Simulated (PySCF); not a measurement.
## C$_{10}$H$_{26}$Ga$_{2}$S$_{2}$: geometry relaxation

C$_{10}$H$_{26}$Ga$_{2}$S$_{2}$, computed with PBE0-D3(BJ)/def2-SVP geometry optimisation, gas phase (PySCF 2.14.0).

It belongs to a series of runs on one base structure; here: bridge SMe.

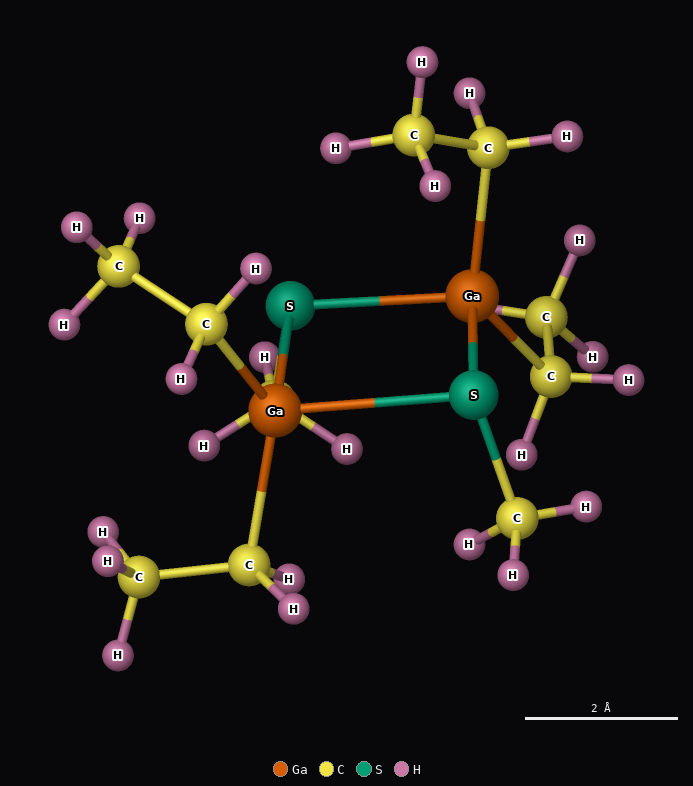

**Figure 1.** The starting structure (ball-and-stick view, seen at a tilt). Sticks mark near contacts.

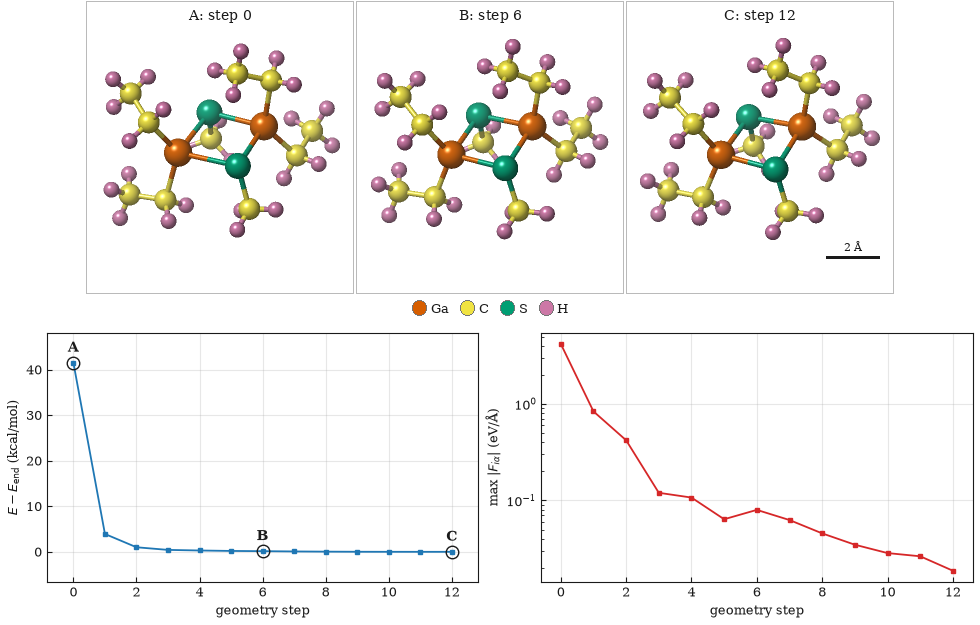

**Figure 2.** Frames of the relaxation (ball-and-stick view, seen at a tilt) above the curves, on which the letters mark them (steps are counted from 0).

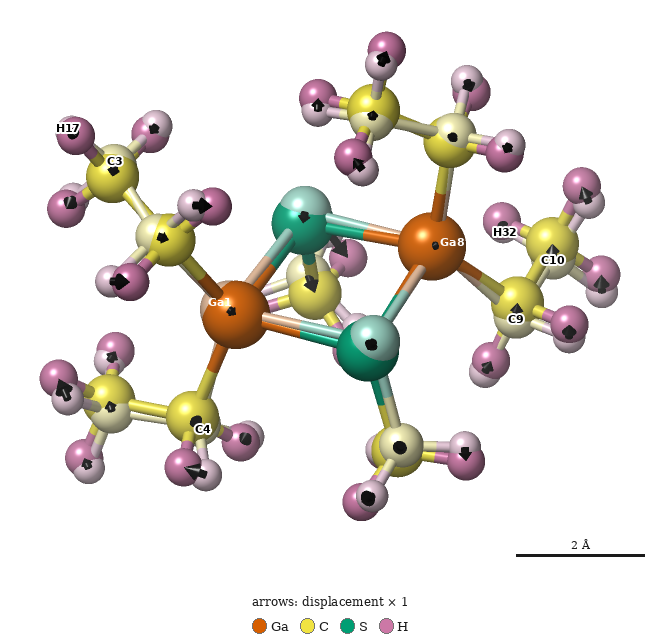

**Figure 3.** Start (faint) and end (solid) with the displacements as black arrows, at true length (ball-and-stick view, seen at a tilt). The two geometries are laid on each other by the best rigid fit. After 12 geometry steps the energy has fallen by 41.5 kcal/mol. Largest force component: 4.2 eV/Å at the start, 0.019 eV/Å at the end. H27 moves most after the best rigid fit: 0.52 Å. By element the largest moves are H 0.52 Å, C 0.31 Å, S 0.22 Å, Ga 0.14 Å. Among the contacts that change: Ga1–S13 2.657 → 2.409 Å, Ga1–C4 2.147 → 1.985 Å, Ga8–C11 2.123 → 1.976 Å, C14–H38 1.000 → 1.097 Å. Among the angles that change: C5–C4–H21 118.1° → 110.5°, C11–Ga8–S13 99.8° → 107.4°, Ga1–C4–C5 105.1° → 112.6°. (Atoms are counted from 1 in the order of the input.)

The input and output of the run follow.

**Input**
```
{"job": {"xc": "PBE0", "basis": "def2-SVP", "d3": "d3bj", "grid": 1, "maxiter": 40, "shake": 0.03, "kind": "geom"}, "charge": 0, "multiplicity": 1}
Ga     0.630750    -0.596740     1.339550
C      0.061040    -2.355450     2.138860
C      0.672600    -3.506600     1.357010
C      2.305880     0.671910     1.782050
C      3.423630    -0.239630     2.011140
S      0.468900    -0.831750    -1.125690
C      1.877740     0.209500    -1.713030
Ga    -1.455260     0.654720    -1.082400
C     -1.031030     2.451730    -1.923440
C     -0.922550     2.246360    -3.468490
C     -3.068680    -0.708440    -1.295090
C     -2.918040    -1.810590    -0.254340
S     -1.505150     0.982970     1.352820
C     -0.718550     2.626570     1.506180
H     -1.022400    -2.514230     2.163730
H      0.409880    -2.318240     3.212700
H      0.475790    -4.426780     1.821730
H      1.792470    -3.385740     1.414460
H      0.405520    -3.527300     0.347090
H      1.907050     1.244730     2.725840
H      2.402590     1.412380     0.996120
H      4.320560     0.316420     2.306080
H      3.715140    -0.753970     1.084500
H      3.211210    -0.924360     2.822330
H      2.799270    -0.101000    -1.166890
H      1.589850     1.308960    -1.555740
H      1.959880    -0.036350    -2.723750
H     -0.079070     2.911070    -1.565180
H     -1.819890     3.130920    -1.789470
H     -0.719200     3.241780    -4.037640
H     -1.868090     1.855280    -3.895560
H     -0.107380     1.506930    -3.802180
H     -4.010830    -0.158640    -1.203740
H     -3.000690    -1.142980    -2.319360
H     -3.021180    -1.370710     0.708650
H     -1.968930    -2.328520    -0.345330
H     -3.720990    -2.475570    -0.354920
H     -1.305200     3.259380     1.001690
H      0.282910     2.653950     0.923680
H     -0.522040     2.891190     2.498890
```

The first line tells a small driver script what to run in PySCF; the rest is the geometry in Å.

Launched with:
```bash
OMP_NUM_THREADS=2 python <driver script> task.json out
```

**The program's output**
```
step   0  E = -5040.61314859  max force = 0.081686
step   1  E = -5040.67304906  max force = 0.016301
step   2  E = -5040.67769898  max force = 0.008182
step   3  E = -5040.67862344  max force = 0.002335
step   4  E = -5040.67883014  max force = 0.002086
step   5  E = -5040.67898814  max force = 0.001243
step   6  E = -5040.67906776  max force = 0.001555
step   7  E = -5040.67916762  max force = 0.001220
step   8  E = -5040.67923351  max force = 0.000886
step   9  E = -5040.67927608  max force = 0.000677
step  10  E = -5040.67929106  max force = 0.000555
step  11  E = -5040.67929748  max force = 0.000514
step  12  E = -5040.67929896  max force = 0.000363
optimisation converged
```

**Trajectory as extended XYZ (Å, eV, eV/Å), 2 of the 13 frames kept, from step=0 to step=12**
```
40
Properties=species:S:1:pos:R:3:forces:R:3 step=0 energy=-137162.07016
Ga    0.6308   -0.5967    1.3396   -0.3835   1.2542  -0.0875
C     0.0610   -2.3554    2.1389    0.2922   0.4226   0.3279
C     0.6726   -3.5066    1.3570    2.5224   1.8377   1.8881
C     2.3059    0.6719    1.7820   -4.2005   0.3074   1.2447
C     3.4236   -0.2396    2.0111    1.6346   0.2813  -0.0883
S     0.4689   -0.8317   -1.1257    0.2089   0.2039   0.4156
C     1.8777    0.2095   -1.7130   -0.8738   1.1335   2.5909
Ga   -1.4553    0.6547   -1.0824   -1.0558  -0.3027   0.3985
C    -1.0310    2.4517   -1.9234    1.9125  -1.9206  -1.6016
C    -0.9225    2.2464   -3.4685    0.9047   0.5622  -0.8274
C    -3.0687   -0.7084   -1.2951    1.8642   0.6334  -0.6045
C    -2.9180   -1.8106   -0.2543    0.5040   1.5562  -1.0213
S    -1.5051    0.9830    1.3528    0.9290  -0.4971  -0.0421
C    -0.7186    2.6266    1.5062    3.8448  -3.3989  -1.3865
H    -1.0224   -2.5142    2.1637   -0.2800   0.4974   0.0721
H     0.4099   -2.3182    3.2127   -0.2136  -0.2301  -0.7849
H     0.4758   -4.4268    1.8217   -0.5417  -1.8590   0.6948
H     1.7925   -3.3857    1.4145   -0.6239  -0.2860  -0.3432
H     0.4055   -3.5273    0.3471   -0.6559  -0.0266  -2.0351
H     1.9070    1.2447    2.7258    0.9498  -0.9412  -1.4166
H     2.4026    1.4124    0.9961    0.2824   0.2683  -0.4190
H     4.3206    0.3164    2.3061    0.4290   0.0728   0.2038
H     3.7151   -0.7540    1.0845   -0.0695  -0.4260   0.0953
H     3.2112   -0.9244    2.8223    0.0022  -0.6968   0.2295
H     2.7993   -0.1010   -1.1669   -0.4868   0.4208  -0.2623
H     1.5898    1.3090   -1.5557    0.7727  -1.4137  -0.2690
H     1.9599   -0.0364   -2.7237    0.3736  -0.1813  -2.1451
H    -0.0791    2.9111   -1.5652   -0.5035  -0.2065   0.0915
H    -1.8199    3.1309   -1.7895   -1.4534   1.2739   0.7112
H    -0.7192    3.2418   -4.0376   -0.1964  -1.4150   0.8653
H    -1.8681    1.8553   -3.8956    0.1519   0.0523   0.1459
H    -0.1074    1.5069   -3.8022   -0.8917   0.9234   0.5484
H    -4.0108   -0.1586   -1.2037   -0.1784   0.0607   0.0316
H    -3.0007   -1.1430   -2.3194   -0.1477   0.2803   0.2842
H    -3.0212   -1.3707    0.7087    0.1632   0.3672   1.4365
H    -1.9689   -2.3285   -0.3453    0.3808  -0.3354   0.0543
H    -3.7210   -2.4756   -0.3549   -1.3982  -1.6878  -0.1612
H    -1.3052    3.2594    1.0017   -2.7505   3.1017  -1.7677
H     0.2829    2.6540    0.9237   -1.3156  -0.1663   0.9938
H    -0.5220    2.8912    2.4989    0.0976   0.4801   1.9393
40
Properties=species:S:1:pos:R:3:forces:R:3 step=12 energy=-137163.87021
Ga    0.5740   -0.5078    1.3376    0.0065   0.0165  -0.0054
C    -0.0566   -2.2416    2.0543   -0.0150   0.0051  -0.0060
C     0.6346   -3.4516    1.4333    0.0069   0.0031  -0.0012
C     2.2443    0.4260    1.8637    0.0094  -0.0067   0.0114
C     3.4629   -0.4944    1.8453   -0.0187   0.0045  -0.0017
S     0.5493   -0.7012   -1.0760    0.0065  -0.0152   0.0100
C     1.8491    0.4649   -1.5901   -0.0006   0.0101  -0.0013
Ga   -1.4427    0.6656   -0.9705   -0.0113  -0.0069  -0.0042
C    -1.1244    2.3575   -1.9538    0.0060  -0.0020   0.0092
C    -1.0460    2.1500   -3.4639    0.0013   0.0005  -0.0044
C    -2.9648   -0.5647   -1.2458   -0.0104   0.0055  -0.0006
C    -2.9695   -1.8119   -0.3710    0.0119   0.0022  -0.0019
S    -1.2545    1.0587    1.4047    0.0019  -0.0017  -0.0148
C    -0.4160    2.6740    1.4747    0.0052  -0.0064   0.0143
H    -1.1473   -2.3083    1.9180    0.0006  -0.0026   0.0045
H     0.1095   -2.2155    3.1456    0.0033  -0.0008  -0.0006
H     0.2664   -4.4027    1.8534   -0.0012  -0.0050   0.0035
H     1.7253   -3.4303    1.5925   -0.0011  -0.0011   0.0008
H     0.4770   -3.4933    0.3436   -0.0003   0.0010  -0.0046
H     2.0842    0.8263    2.8804    0.0021   0.0011  -0.0024
H     2.4145    1.3057    1.2214   -0.0006  -0.0013  -0.0033
H     4.3856    0.0229    2.1582    0.0056  -0.0024  -0.0011
H     3.6510   -0.9106    0.8417    0.0024  -0.0001  -0.0012
H     3.3320   -1.3557    2.5202    0.0018  -0.0003   0.0015
H     2.8163    0.1122   -1.2097   -0.0011  -0.0035  -0.0034
H     1.6618    1.4794   -1.2168    0.0013  -0.0039   0.0031
H     1.8830    0.4874   -2.6871   -0.0024   0.0019  -0.0048
H    -0.2148    2.8595   -1.5848    0.0010  -0.0029  -0.0015
H    -1.9591    3.0354   -1.7028   -0.0002   0.0065   0.0009
H    -0.8963    3.0961   -4.0112   -0.0004  -0.0006   0.0005
H    -1.9660    1.6912   -3.8610   -0.0004   0.0010   0.0007
H    -0.2154    1.4816   -3.7441   -0.0012   0.0010   0.0009
H    -3.8890    0.0194   -1.0916    0.0019  -0.0004   0.0023
H    -2.9603   -0.8422   -2.3146    0.0064  -0.0025   0.0017
H    -3.0271   -1.5550    0.6990   -0.0018   0.0004   0.0038
H    -2.0554   -2.4123   -0.5102   -0.0007   0.0001  -0.0008
H    -3.8242   -2.4738   -0.5887   -0.0067  -0.0033   0.0004
H    -1.1252    3.4528    1.1672   -0.0091   0.0105  -0.0047
H     0.4647    2.7077    0.8219   -0.0020   0.0015  -0.0028
H    -0.1033    2.8615    2.5101    0.0030  -0.0031   0.0033
```

**Key numbers**

```csv
quantity,value
outcome,converged
total energy,−5040.679299 hartree
dipole moment,2.70 D
point group,C1
hardware,"2 CPU threads, shared host"
wall time,14 min (CPU time 30 min)
peak memory,4.2 GiB
```

Hardware: 2 threads of Intel Xeon 6975P-C. The machine was shared with other jobs.
